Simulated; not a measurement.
# The 1T-SnSSe monolayer under a gate

Aim: charge, voltage and capacitance of the 1T-SnSSe monolayer in a field-effect set-up.

Main program and level: unnamed code; plane-wave DFT, PBE-D3(BJ), built-in PAW.

## 1. Set-up

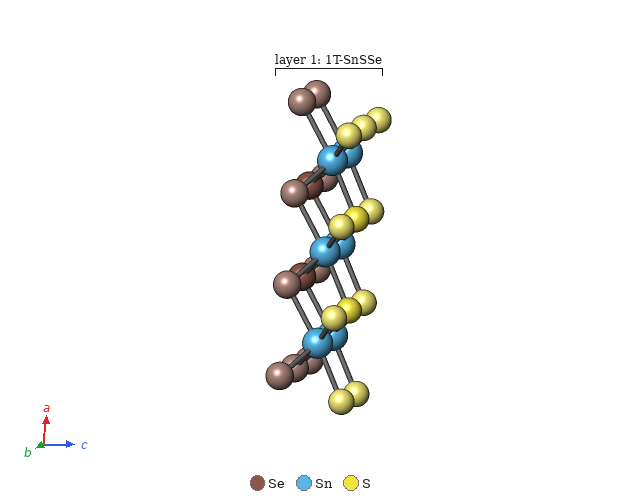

The starting structure, seen from the side, with the c axis across the page (selenium brown, tin blue, sulfur yellow). 2×1×1 cells are drawn. Some periodic images of atoms are drawn too.

The cell holds 3 atoms: 1 Se, 1 Sn and 1 S. Cell: a = 3.785 Å, b = 3.785 Å, c = 35.048 Å, α = 90.0°, β = 90.0°, γ = 120.0°. Vacuum lies along c.

Structure file:

```cif
data_structure
_symmetry_space_group_name_H-M 'P 1'
_symmetry_Int_Tables_number 1
_cell_length_a 3.7850
_cell_length_b 3.7850
_cell_length_c 35.0479
_cell_angle_alpha 90.000
_cell_angle_beta 90.000
_cell_angle_gamma 120.000
_cell_volume 434.83
loop_
_atom_site_label
_atom_site_type_symbol
_atom_site_fract_x
_atom_site_fract_y
_atom_site_fract_z
_atom_site_occupancy
Se1 Se 0.66667 0.33333 0.47078 1
Sn2 Sn 0.00000 0.00000 0.50370 1
S3 S 0.33333 0.66667 0.52922 1
```

## 2. Relaxing the slab

The starting cell is a guess, so the in-plane lattice and the atoms are relaxed first, with the slab cut off from its images along the normal.

File input.yaml:

```yaml
crystal:
  lattice:
    - [3.785, 0.0, 0.0]
    - [-1.8925, 3.2779061533, 0.0]
    - [0.0, 0.0, 35.0478710193]
  atoms:
    - { symbol: Se, position: [0.6666666667, 0.3333333333, 0.4707846588] }
    - { symbol: Sn, position: [0.0, 0.0, 0.5036951836] }
    - { symbol: S, position: [0.3333333333, 0.6666666667, 0.5292153412] }
  periodic: [true, true, false]
kpoints:
  mp_grid: { grid: [12, 12, 1] }
hamiltonian:
  xc: pbe
  dispersion: d3bj
scf:
  occupations: { method: fermi_dirac, width: 0.05 }
  convergence: { dr2_threshold: 1.0e-09 }
relax:
  f_tol: 0.004
  max_steps: 90
  cell: {}
output:
  write_potential: true
  write_density: true
  volumetric_format: npy
```

Run with:

```bash
$ dft run input.yaml --threads 4 --pin off --max-ram 8192MiB --backend cpu --events-out ev --progress --plain --runs-dir out
```

Numbers of over 12 decimals in the logs are rounded to 6 here.

The log of the run:

```text
Warning: relax.cell: scf.convergence.dr2_threshold = 1e-9 eV is looser than the 2.06681038817e-10 eV advised for a relaxation that steers and ends on the stress (1e-10 eV for each atom of the cell: 3, times the square of relax.cell.stress_2d_tol = 0.05 N/m over 12.0 Å (the atoms' height at the walk's start and 5 Å past either face), 4.150e-2 GPa, over a crystal's default 0.05). What an SCF threshold leaves in a stress goes as its square root, and in the free energy as the threshold itself, and one threshold admits the most on a small cell: [figures from the program's tests cut] Set scf.convergence.dr2_threshold to 2.06681038817e-10 eV or tighter. [rest of the remark cut]
Engine: dft, aarch64-unknown-linux-gnu
Pseudopotentials: kind: paw
Pseudopotential: Se, paw, valence charge 16, recommended cutoff 420 eV (normal), Se.paw
Pseudopotential: Sn, paw, valence charge 14, recommended cutoff 420 eV (normal), Sn.paw
Pseudopotential: S, paw, valence charge 6, recommended cutoff 420 eV (normal), S.paw
Functional definition: PBE
  parameter kappa = 0.804
  parameter beta = 0.066725
  exchange = pbe_x(kappa = kappa, mu = beta*pi^2/3)
  correlation = pbe_c(beta = beta)
Crystal: 3 atoms, lattice volume = 434.835 Å³
Basis set: ecut = 420 eV, 8565 PW (Γ), exchange–correlation on 54×54×480 points (8 copies of the dense FFT grid, shifted against one another)
Bands: 22, of which v1, the nominal top of the filled ones, is band 18 counted from 1 (17 counted from 0)
Symmetry: 6 space group operations
Space group: P3m1 (ITA 156), of the structure as read, at distance tolerance 7.6e-5 Å
k-points: 19 of 144 (time reversal used)
Non-local potential: Se, projectors of the file, l = 0: 2, l = 1: 2, l = 2: 3, l = 3: 1
Non-local potential: Sn, projectors of the file, l = 0: 2, l = 1: 2, l = 2: 2, l = 3: 2
Non-local potential: S, projectors of the file, l = 0: 2, l = 1: 2, l = 2: 2
PAW form: soft (Blöchl's): semilocal exchange-correlation on the pseudo side does not see the compensation charge
PAW one-centre angular grid: Se, 590 points (default); XC on 64 Gauss nodes
PAW one-centre angular grid: Sn, 590 points (default); XC on 64 Gauss nodes
PAW one-centre angular grid: S, 110 points (default); XC on 64 Gauss nodes
Initial density: superposition of atomic densities (neutral atoms: chi_scale 0, normalization atom), corrected by the library's trained network
Initial wavefunctions: pseudopotential atomic-orbital guess
Functional: x = pbe(κ = 0.804, μ = 0.219515), c = pbe(β = 0.066725)
SCF iter   1: F=—  HF=-12394.465400 eV  |F-HF|=—  |Δ(HF+E_count)|=         —  Δρ=1.80e-3  dr2=3.04e-2  ethr=1.77e-3  ⟨swp⟩=16.0  Hψ=3690  notcnv=0
preconditioner: auto → Resta (q_TF=auto, 1.801 Å⁻¹)  ε∞=1.4  [insulator: Δε(μ)=1.256 eV  Ē_g=10.665 eV  σ=0.050 eV  W_gap=1.00  n_scr=20 (ndim 8)  ℏωp=7.1 eV  f_vac=0.825  D(μ)=0.00/eV (n_scr^D=0)  ε∞_Penn≈1.4  vacuum switching on, ρ_ref=8.2e-3 e/Å³]
SCF iter   2: F=—  HF=-12394.457510 eV  |F-HF|=—  |Δ(HF+E_count)|=   7.89e-3  Δρ=6.89e-4  dr2=1.06e-2  ethr=8.44e-5  ⟨swp⟩=4.5  Hψ=1161  notcnv=0
SCF iter   3: F=—  HF=-12394.456702 eV  |F-HF|=—  |Δ(HF+E_count)|=   8.08e-4  Δρ=3.97e-4  dr2=4.27e-3  ethr=2.94e-5  ⟨swp⟩=3.7  Hψ=751  notcnv=0
SCF iter   4: F=—  HF=-12394.456333 eV  |F-HF|=—  |Δ(HF+E_count)|=   3.69e-4  Δρ=2.06e-4  dr2=5.28e-4  ethr=1.19e-5  ⟨swp⟩=2.3  Hψ=529  notcnv=0
SCF iter   5: F=—  HF=-12394.456472 eV  |F-HF|=—  |Δ(HF+E_count)|=   1.38e-4  Δρ=6.06e-5  dr2=3.19e-5  ethr=1.47e-6  ⟨swp⟩=3.6  Hψ=744  notcnv=0
SCF iter   6: F=—  HF=-12394.456515 eV  |F-HF|=—  |Δ(HF+E_count)|=   4.26e-5  Δρ=1.48e-5  dr2=8.25e-7  ethr=8.86e-8  ⟨swp⟩=3.5  Hψ=895  notcnv=0
SCF iter   7: F=—  HF=-12394.456540 eV  |F-HF|=—  |Δ(HF+E_count)|=   2.54e-5  Δρ=3.71e-6  dr2=9.37e-8  ethr=2.29e-9  ⟨swp⟩=3.6  Hψ=1018  notcnv=0
SCF iter   8: F=—  HF=-12394.456540 eV  |F-HF|=—  |Δ(HF+E_count)|=   2.40e-8  Δρ=1.19e-6  dr2=6.10e-9  ethr=2.60e-10  ⟨swp⟩=2.7  Hψ=852  notcnv=0
SCF iter   9: F=-12394.456540 eV  HF=-12394.456540 eV  |F-HF|=1.54e-9  |Δ(HF+E_count)|=   4.24e-9  Δρ=2.39e-7  dr2=2.01e-10  ethr=2.78e-12  ⟨swp⟩=14.1  Hψ=3561  notcnv=0
SCF 1 converged in 9 iterations: F = -12394.456540 eV  dr2 = 2.01e-10
  greatest PAW one-centre occupation: 1.000 electrons in one spin orbital (limit 2), on the Se atom at site 0 (counted from 0), in its partial waves of l = 2
relax step   1: F+E_penalty+E_count = -12394.45653991 eV  Δ(F+E_penalty+E_count) = +0.000e0 eV  max|allowed force component| = 5.180e0 eV/Å  Δτ_max = 0.0000 Å  P = +18.296 N/m  Ω = 434.835 Å³  fix = [c, alpha, beta]  reactions: c +0.000 N/m  (9 SCF iters, accepted)
Crystal: 3 atoms, lattice volume = 442.244 Å³
Basis set: ecut = 420 eV, 8613 PW (Γ), exchange–correlation on 54×54×480 points (8 copies of the dense FFT grid, shifted against one another)
Initial density: handed on by an earlier stage of this run
Initial wavefunctions: those handed on with the density
iter 1 solved again at ethr=3.17e-4 eV; its pass at ethr=3.10e-3 eV (dr2=1.14e-1 eV) is discarded
SCF iter   1: F=—  HF=-12396.182877 eV  |F-HF|=—  |Δ(HF+E_count)|=         —  Δρ=4.29e-3  dr2=1.12e-1  ethr=3.17e-4  ⟨swp⟩=2.2  Hψ=3566  notcnv=0
preconditioner: auto → Resta (q_TF=auto, 1.796 Å⁻¹)  ε∞=1.5  [insulator: Δε(μ)=1.499 eV  Ē_g=10.137 eV  σ=0.050 eV  W_gap=1.00  n_scr=20 (ndim 8)  ℏωp=7.1 eV  f_vac=0.818  D(μ)=0.00/eV (n_scr^D=0)  ε∞_Penn≈1.5  vacuum switching on, ρ_ref=7.5e-3 e/Å³]
SCF iter   2: F=—  HF=-12396.160598 eV  |F-HF|=—  |Δ(HF+E_count)|=   2.23e-2  Δρ=2.12e-3  dr2=3.03e-2  ethr=3.11e-4  ⟨swp⟩=4.3  Hψ=791  notcnv=0
SCF iter   3: F=—  HF=-12396.160082 eV  |F-HF|=—  |Δ(HF+E_count)|=   5.17e-4  Δρ=1.29e-3  dr2=2.94e-2  ethr=8.42e-5  ⟨swp⟩=4.1  Hψ=870  notcnv=0
SCF iter   4: F=—  HF=-12396.156389 eV  |F-HF|=—  |Δ(HF+E_count)|=   3.69e-3  Δρ=7.05e-4  dr2=1.66e-3  ethr=8.15e-5  ⟨swp⟩=3.2  Hψ=742  notcnv=0
SCF iter   5: F=—  HF=-12396.156428 eV  |F-HF|=—  |Δ(HF+E_count)|=   3.87e-5  Δρ=1.41e-4  dr2=6.04e-5  ethr=4.61e-6  ⟨swp⟩=3.3  Hψ=830  notcnv=0
SCF iter   6: F=—  HF=-12396.156411 eV  |F-HF|=—  |Δ(HF+E_count)|=   1.76e-5  Δρ=4.02e-5  dr2=4.37e-6  ethr=1.68e-7  ⟨swp⟩=2.8  Hψ=813  notcnv=0
SCF iter   7: F=—  HF=-12396.156414 eV  |F-HF|=—  |Δ(HF+E_count)|=   3.53e-6  Δρ=8.19e-6  dr2=1.26e-7  ethr=1.21e-8  ⟨swp⟩=3.1  Hψ=821  notcnv=0
SCF iter   8: F=—  HF=-12396.156436 eV  |F-HF|=—  |Δ(HF+E_count)|=   2.17e-5  Δρ=2.22e-6  dr2=1.38e-8  ethr=3.50e-10  ⟨swp⟩=3.0  Hψ=876  notcnv=0
SCF iter   9: F=—  HF=-12396.156436 eV  |F-HF|=—  |Δ(HF+E_count)|=   1.74e-8  Δρ=5.84e-7  dr2=1.28e-9  ethr=3.85e-11  ⟨swp⟩=3.1  Hψ=835  notcnv=0
[...]
SCF iter   5: F=—  HF=-12396.932616 eV  |F-HF|=—  |Δ(HF+E_count)|=   2.07e-4  Δρ=1.33e-4  dr2=9.18e-5  ethr=3.46e-6  ⟨swp⟩=3.6  Hψ=802  notcnv=0
SCF iter   6: F=—  HF=-12396.932577 eV  |F-HF|=—  |Δ(HF+E_count)|=   3.95e-5  Δρ=4.37e-5  dr2=6.52e-6  ethr=2.55e-7  ⟨swp⟩=3.1  Hψ=787  notcnv=0
SCF iter   7: F=—  HF=-12396.932580 eV  |F-HF|=—  |Δ(HF+E_count)|=   3.13e-6  Δρ=7.20e-6  dr2=2.41e-7  ethr=1.81e-8  ⟨swp⟩=3.4  Hψ=907  notcnv=0
SCF iter   8: F=—  HF=-12396.932604 eV  |F-HF|=—  |Δ(HF+E_count)|=   2.39e-5  Δρ=2.97e-6  dr2=3.49e-8  ethr=6.70e-10  ⟨swp⟩=3.0  Hψ=875  notcnv=0
SCF iter   9: F=—  HF=-12396.932604 eV  |F-HF|=—  |Δ(HF+E_count)|=   3.71e-8  Δρ=5.83e-7  dr2=1.74e-9  ethr=9.70e-11  ⟨swp⟩=4.0  Hψ=975  notcnv=0
SCF iter  10: F=-12396.932604 eV  HF=-12396.932604 eV  |F-HF|=3.49e-10  |Δ(HF+E_count)|=   1.21e-9  Δρ=1.71e-7  dr2=3.07e-10  ethr=2.78e-12  ⟨swp⟩=11.3  Hψ=2906  notcnv=0
SCF 3 converged in 10 iterations: F = -12396.932604 eV  dr2 = 3.07e-10
relax step   3: F+E_penalty+E_count = -12396.93260383 eV  Δ(F+E_penalty+E_count) = -7.762e-1 eV  max|allowed force component| = 1.357e0 eV/Å  Δτ_max = 0.1947 Å  P = +1.190 N/m  Ω = 441.005 Å³  energy of the carried Pulay correction = -4.609e-4 eV  fix = [c, alpha, beta]  reactions: c +0.000 N/m  (10 SCF iters, accepted)
[...]
relax step   4: F+E_penalty+E_count = -12397.06380742 eV  Δ(F+E_penalty+E_count) = -1.312e-1 eV  max|allowed force component| = 8.175e-1 eV/Å  Δτ_max = 0.2000 Å  P = -1.467 N/m  Ω = 433.549 Å³  energy of the carried Pulay correction = +9.682e-5 eV  fix = [c, alpha, beta]  reactions: c -0.000 N/m  (10 SCF iters, accepted)
[...]
relax step   5: F+E_penalty+E_count = -12397.10620382 eV  Δ(F+E_penalty+E_count) = -4.240e-2 eV  max|allowed force component| = 1.587e-1 eV/Å  Δτ_max = 0.0580 Å  P = -0.609 N/m  Ω = 431.604 Å³  energy of the carried Pulay correction = +2.439e-4 eV  fix = [c, alpha, beta]  reactions: c -0.000 N/m  (9 SCF iters, accepted)
[...]
relax step   6: F+E_penalty+E_count = -12397.10979550 eV  Δ(F+E_penalty+E_count) = -3.592e-3 eV  max|allowed force component| = 2.415e-2 eV/Å  Δτ_max = 0.0067 Å  P = -0.169 N/m  Ω = 427.930 Å³  energy of the carried Pulay correction = +5.236e-4 eV  fix = [c, alpha, beta]  reactions: c -0.000 N/m  (9 SCF iters, accepted)
[...]
relax step   7: F+E_penalty+E_count = -12397.11031009 eV  Δ(F+E_penalty+E_count) = -5.146e-4 eV  max|allowed force component| = 1.671e-2 eV/Å  Δτ_max = 0.0040 Å  P = -0.021 N/m  Ω = 426.170 Å³  energy of the carried Pulay correction = +6.583e-4 eV  fix = [c, alpha, beta]  reactions: c -0.000 N/m  (7 SCF iters, accepted)
[...]
relax step   8: F+E_penalty+E_count = -12397.11034474 eV  Δ(F+E_penalty+E_count) = -3.466e-5 eV  max|allowed force component| = 3.835e-4 eV/Å  Δτ_max = 0.0010 Å  P = -0.002 N/m  Ω = 425.920 Å³  energy of the carried Pulay correction = +6.775e-4 eV  fix = [c, alpha, beta]  reactions: c -0.000 N/m  (6 SCF iters, accepted)
Initial wavefunctions: pseudopotential atomic-orbital guess (no wavefunctions were taken with the density)
iter 1 solved again at ethr=4.48e-7 eV; its pass at ethr=3.10e-3 eV (dr2=1.61e-4 eV) is discarded
SCF iter   1: F=—  HF=-12397.110006 eV  |F-HF|=—  |Δ(HF+E_count)|=         —  Δρ=8.26e-6  dr2=4.66e-8  ethr=4.48e-7  ⟨swp⟩=5.5  Hψ=4982  notcnv=0
eigensolver tolerance schedule: the retry pair's looser diagonalisation over-reported the residual by 3457.32 of it (diagonalisation noise at 1.00 of the residual, at the tolerance the schedule requests for it); recorded, not acted on — ethr = c·dr2/N_el stays at c = 1.0e-1
preconditioner: auto → Resta (q_TF=auto, 1.807 Å⁻¹)  ε∞=1.6  [insulator: Δε(μ)=0.932 eV  Ē_g=9.495 eV  σ=0.050 eV  W_gap=1.00  n_scr=20 (ndim 8)  ℏωp=7.2 eV  f_vac=0.802  D(μ)=0.00/eV (n_scr^D=0)  ε∞_Penn≈1.6  vacuum switching on, ρ_ref=6.5e-3 e/Å³]
SCF iter   2: F=—  HF=-12397.110001 eV  |F-HF|=—  |Δ(HF+E_count)|=   5.13e-6  Δρ=4.18e-6  dr2=1.53e-8  ethr=1.29e-10  ⟨swp⟩=4.9  Hψ=1361  notcnv=0
SCF iter   3: F=—  HF=-12397.110001 eV  |F-HF|=—  |Δ(HF+E_count)|=   4.13e-8  Δρ=1.56e-6  dr2=5.00e-8  ethr=4.26e-11  ⟨swp⟩=3.1  Hψ=796  notcnv=0
SCF iter   4: F=—  HF=-12397.110001 eV  |F-HF|=—  |Δ(HF+E_count)|=   3.41e-9  Δρ=9.07e-7  dr2=1.41e-8  ethr=4.26e-11  ⟨swp⟩=2.7  Hψ=594  notcnv=0
SCF iter   5: F=-12397.110001 eV  HF=-12397.110001 eV  |F-HF|=7.35e-10  |Δ(HF+E_count)|=  7.62e-10  Δρ=4.38e-7  dr2=2.51e-10  ethr=2.78e-12  ⟨swp⟩=14.6  Hψ=3710  notcnv=0
SCF 9 converged in 5 iterations: F = -12397.110001 eV  dr2 = 2.51e-10
relax step   9: F+E_penalty+E_count = -12397.11000135 eV  Δ(F+E_penalty+E_count) = +3.434e-4 eV  max|allowed force component| = 4.076e-4 eV/Å  Δτ_max = 0.0000 Å  P = -0.023 N/m  Ω = 425.920 Å³  fix = [c, alpha, beta]  reactions: c -0.000 N/m  stress off target by 2.34e-2 N/m on what of the cell is left free  SCF on the basis re-selected at this cell (its energy is not comparable with the rows above)  (5 SCF iters)
basis re-selected at this cell: Δ(F+E_penalty+E_count) = +3.434e-4 eV, ΔP = -0.021 N/m vs the last step (what re-selecting the basis moved, of the pressure what is left beyond the Pulay correction that the steps carried, after the strain that the cell walked since its last selection, with what the two solves' SCF thresholds leave and, on support functions, any second-order correction that the steps lacked; it is no m [...]
SCF converged after 5 iterations
Free energy (F): -12397.110001 eV
Harris-Foulkes:  -12397.110001 eV  (|F-HF|=7.35e-10)
Internal energy: -12397.109994 eV  (E = F + TS)
E sigma→0 (E₀):  -12397.109998 eV
Entropy (-TS):   -0.000007 eV (-0.002 meV/atom)
Fermi energy:    -5.661975 eV
--- Per-component energies (eV) ---
  E_band       = -979.636201
  E_kinetic    = 411.825544
  E_local      = -74271.634676  (includes V_loc(G=0)·N_el)
  E_nonlocal   = -597.863888
  E_hartree    = 36953.589786
  E_xc         = -581.771308
  E_vxc        = -279.336840  (∫ρ·V_xc dr)
  E_paw        = -6653.420012  (= ΣΔE_a)
  E_vpaw       = -149.806189  (= ΣTr[D̂ρ^β])
  E_aug_tail   = -0.000597  (compensation charges beyond the density's cutoff)
  E_ewald      = 32342.891390
  E_disp       = -0.726233  (pairwise vdW)
  E_smearing   = -0.000007  (= −TS)
  E_closure    = 0.000000  (closes the sum)
  Σ components = -12397.110001   (vs F -12397.110001, Δ=0.00e0)
--- Forces (eV/Å), atoms counted from 1 ---
  atom   1  Se     0.00000000     0.00000000    -0.00031038
  atom   2  Sn     0.00000000     0.00000000     0.00040789
  atom   3  S     -0.00000000    -0.00000000    -0.00009661
  max |Σ_I F_I| component: 8.95e-7 eV/Å
--- 2D stress c σ (N/m, compression-positive) ---
       -0.023414       0.000000       0.000000
        0.000000      -0.023414       0.000000
        0.000000       0.000000      -0.000000
  P = ½ c Tr σ = -0.0234 N/m
--- Band table (eV; the first three rows and the last of 19) ---
  k-point 0: bands = [... 14 lower, -7.0830, -7.0830, -6.1492, -6.1492, -4.4180, -2.8284, -1.3191, -1.3191]
  k-point 1: bands = [... 14 lower, -7.3386, -7.2347, -6.6019, -6.1625, -4.0815, -2.3994, -1.4843, -1.1534]
  k-point 2: bands = [... 14 lower, -7.5856, -7.4540, -7.2103, -6.2301, -3.8155, -2.0886, -1.0509, -0.7649]
  k-point 18: bands = [... 14 lower, -9.8253, -9.5502, -7.1941, -7.0446, -4.1649, -0.7555, -0.6485, 0.6047]
  the weakly bound empty levels are not read free of the cell's end (no_gap_told)
--- Relaxed structure (8 steps of the walk, 8 accepted, 1 SCFs on fresh bases) ---
  F+E_penalty+E_count = -12397.11000135 eV   max|allowed force component| = 4.076e-4 eV/Å   (the final SCF, on the basis selected at the relaxed cell)
  cell:  # Å, volume = 425.9198 Å³
    - [3.746000, -2.8865860737205172e-18, 0]
    - [-1.873000, 3.244131, 0]
    - [0, 0, 35.0478710193]
  atoms:
    - { symbol: Se, position: [0.666667, 0.333333, 0.456495] }
    - { symbol: Sn, position: [6.619512236416364e-19, 0, 0.502729] }
    - { symbol: S, position: [0.333333, 0.666667, 0.544471] }
```

Run time: 48 s. Hardware: 4 threads of Arm Neoverse V1, shared host; peak memory 0.77 GiB; 3.1 min of CPU time.

Step by step:

| step | energy less that of the first step (eV) | largest force component (eV/Å) | volume (Å³) |
| --- | --- | --- | --- |
| 1 | 0.0000 | 5.1798 | 434.83 |
| 2 | -1.6999 | 3.3378 | 442.24 |
| 3 | -2.4761 | 1.3570 | 441.00 |
| 4 | -2.6073 | 0.8175 | 433.55 |
| 5 | -2.6497 | 0.1587 | 431.60 |
| 6 | -2.6533 | 0.0241 | 427.93 |
| 7 | -2.6538 | 0.0167 | 426.17 |
| 8 | -2.6538 | 0.0004 | 425.92 |
| 9* | -2.6535 | 0.0004 | 425.92 |

Relaxation steps marked * repeat the geometry before them on a plane-wave basis chosen anew for their cell, so energy and pressure can jump there.

The run keeps the 6 symmetry operations that it works with, so distortions that break them were not tested.

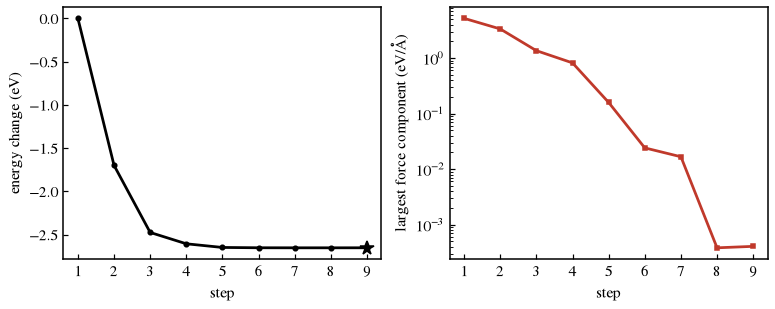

Energy and largest force along the relaxation. Stars mark steps on a basis chosen anew.

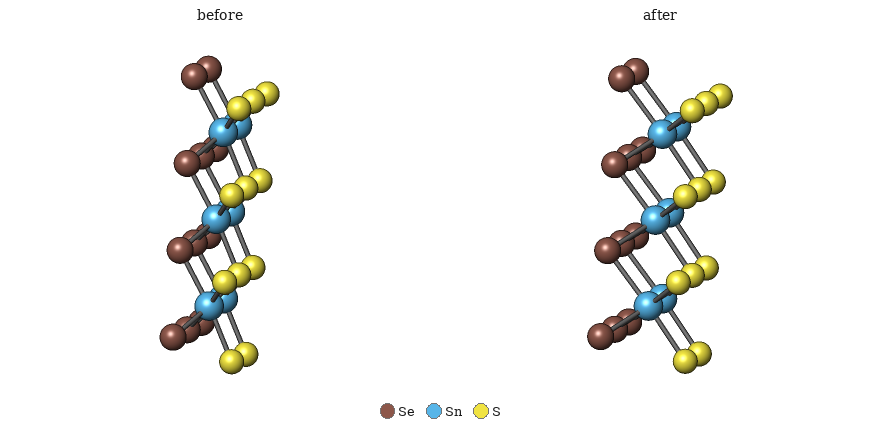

Before and after, at one scale.

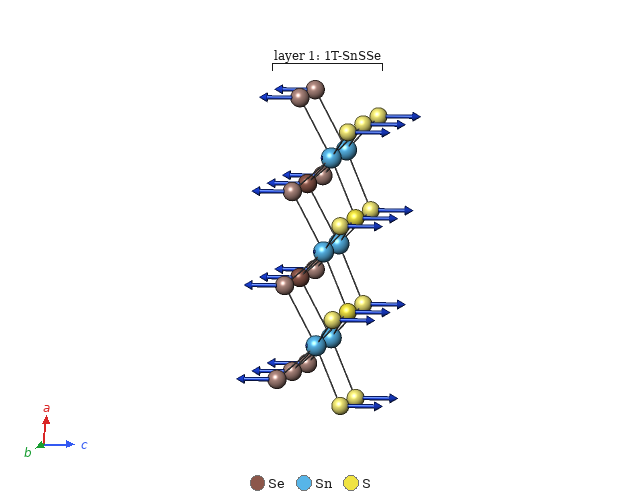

Displacements in the relaxation, exaggerated, measured against the changing cell; the longest in the cell stands for 0.53 Å. 2×1×1 cells are drawn. Some periodic images of atoms are drawn too.

| cell as run | before | after | change |
| --- | --- | --- | --- |
| a (Å) | 3.785 | 3.746 | -1.0 % |
| b (Å) | 3.785 | 3.746 | -1.0 % |

The atoms that moved most (Å, along periodic axes as changes of fractional coordinates times the final cell, across vacuum about the mean position):

| atom | dx | dy | dz | length |
| --- | --- | --- | --- | --- |
| S3 | 0.000 | 0.000 | 0.535 | 0.535 |
| Se1 | 0.000 | 0.000 | -0.501 | 0.501 |
| Sn2 | 0.000 | 0.000 | -0.034 | 0.034 |

The relaxed structure:

```
Se Sn S
1.0
     3.74600    0.00000    0.00000
    -1.87300    3.24413    0.00000
     0.00000    0.00000   35.04787
Se Sn S
1 1 1
Direct
  0.66667 0.33333 0.45650
  0.00000 0.00000 0.50273
  0.33333 0.66667 0.54447
```

The lattice constant a goes from 3.785 to 3.746 Å.

[end of part 1 of 3]

[Logs are printed without paths, hosts, clocks, repeated set-up lines and the standing remarks that a program may print on its own settings, such as how far it seeks lower states.]

[Hosts, paths, dates, database ids (printed as entryN), source tags and the programs' standing remarks are cut or masked in the printed files.]

[Maps of the electrostatic potential energy from the program leave out the sawtooth potential of an applied field or a dipole correction, so their vacuum need not be flat; planar profiles and work functions include it.]
